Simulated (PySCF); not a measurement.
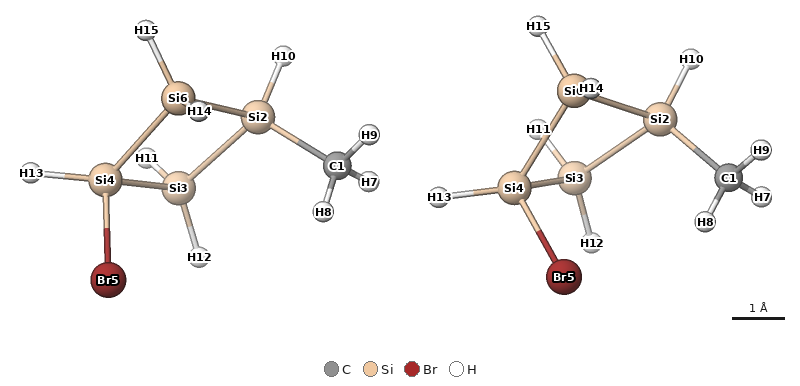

Two geometries of CH9BrSi4, drawn at one scale. One is the start of a relaxation, the other its converged end. A ball-and-stick model, seen from a free direction.

Theory: PBE0-D3(BJ)/def2-SVP geometry optimisation, gas phase (PySCF). 

Which geometry has the lower energy?

Answer. The right one is the relaxed one. The start comes from GFN2-xTB. The largest move after the best rigid fit is that of Br5, 1.09 Å. Largest moves by element: Br 1.09 Å, H 0.62 Å, C 0.32 Å, Si 0.25 Å. Some distances before and after: Si3–H12 1.466 → 1.495 Å, Si2–H10 1.475 → 1.497 Å, Si4–Br5 2.280 → 2.260 Å, C1–Si2 1.904 → 1.884 Å. Bond angles that change, for instance: Br5–Si4–H13 97.8° → 107.2°, H14–Si6–H15 104.3° → 110.0°, Si2–Si6–H15 116.0° → 110.4°. Among other motions, torsion angles change about Si3–Si4 by about 20°, Si4–Si6 by about 20°. The energy falls by 0.284 eV in 13 geometry steps. Largest force component: 0.99 eV/Å at the start, 0.01 eV/Å at the end.

Timing: the PBE0-D3(BJ)/def2-SVP geometry optimisation behind this (15 atoms in its input) needed 3.5 min (wall time) on one thread (processor not recorded).
